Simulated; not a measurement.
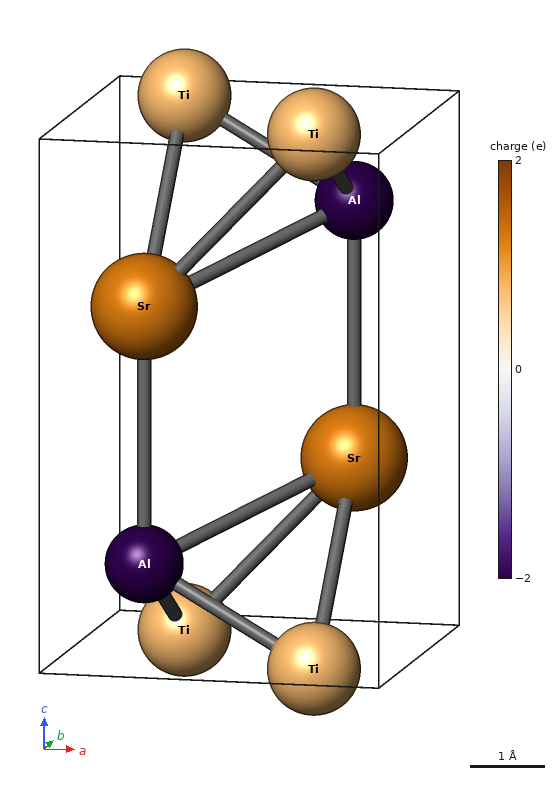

This ball-and-stick model is shown slightly off an axis. The wireframe shows the simulation cell. The atoms of this SrTiAl cell are coloured by their Bader charge.

Calculation details: DFT, PAW plane waves, r2SCAN; E_cut = 500 eV, a 6×6×4 k-point grid, Gaussian smearing of 0.01 eV, no spin polarisation.

Read the charges from the picture.

Answer. Most positive: Sr; most negative: Al. Charges: about Sr +1.2 e; Ti +0.7 e; Al -2.0 e.

Starting structure: a generated cell, made by putting these elements into a known structure type (the compound may or may not exist in this form). It is drawn as it came out of a relaxation with DFT, PAW plane waves, r2SCAN.

Timing: the run behind this (6 atoms in its input) took 2.7 min on 2 threads of Arm Neoverse V1, with a peak memory of 0.81 GiB. The host was shared with other jobs. The program was a development build.
